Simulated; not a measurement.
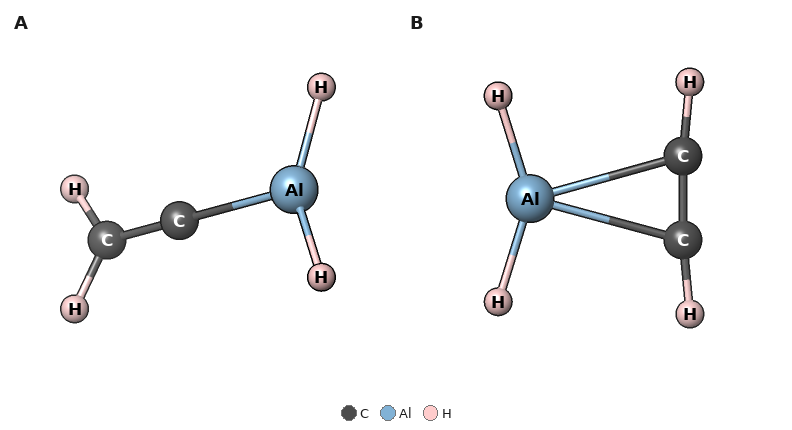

2 stationary structures of one formula. State: charge +1, singlet. Geometries: PBE0-D4/def2-TZVP. Electronic energies: RHF-CCSD(T) (frozen core)/def2-TZVPP, without zero-point energy. No frequency run is at hand to confirm each as a minimum. Each is one conformer, not always the lowest.

**Rank them by energy, lowest first.**

B is lowest (C2v); A lies 86.9 kJ/mol above it (C2v).

Give E(B) − E(A) in kJ/mol at these levels too: r2SCAN-D4/def2-TZVPP; B3LYP-D4/def2-TZVPP; RHF-CCSD(T) (frozen core)/def2-TZVPP; PBE0-D4/def2-TZVP; ωB97M-V/def2-TZVPP; PBE-D4/def2-TZVPP; PBE0-D4/def2-TZVPP.

```json
{"level": "r2SCAN-D4/def2-TZVPP", "E(B) − E(A) (kJ/mol)": "−74.2"}
{"level": "B3LYP-D4/def2-TZVPP", "E(B) − E(A) (kJ/mol)": "−67.9"}
{"level": "RHF-CCSD(T) (frozen core)/def2-TZVPP", "E(B) − E(A) (kJ/mol)": "−86.9"}
{"level": "PBE0-D4/def2-TZVP", "E(B) − E(A) (kJ/mol)": "−78.8"}
{"level": "ωB97M-V/def2-TZVPP", "E(B) − E(A) (kJ/mol)": "−79.8"}
{"level": "PBE-D4/def2-TZVPP", "E(B) − E(A) (kJ/mol)": "−74.3"}
{"level": "PBE0-D4/def2-TZVPP", "E(B) − E(A) (kJ/mol)": "−79.2"}
```

Timing: 14 timed runs behind this (inputs of 7 atoms) needed 1.6 to 16 s of wall time each (median 3.1 s), on 2 threads of Intel Xeon Platinum 8259CL. Of these: PBE-D4/def2-TZVPP (2 runs), 1.6 s each; PBE0-D4/def2-TZVP relaxation, 16 s. The times give a sense of scale, and aren't a controlled comparison. The hosts were shared with other jobs. The program was a development build.
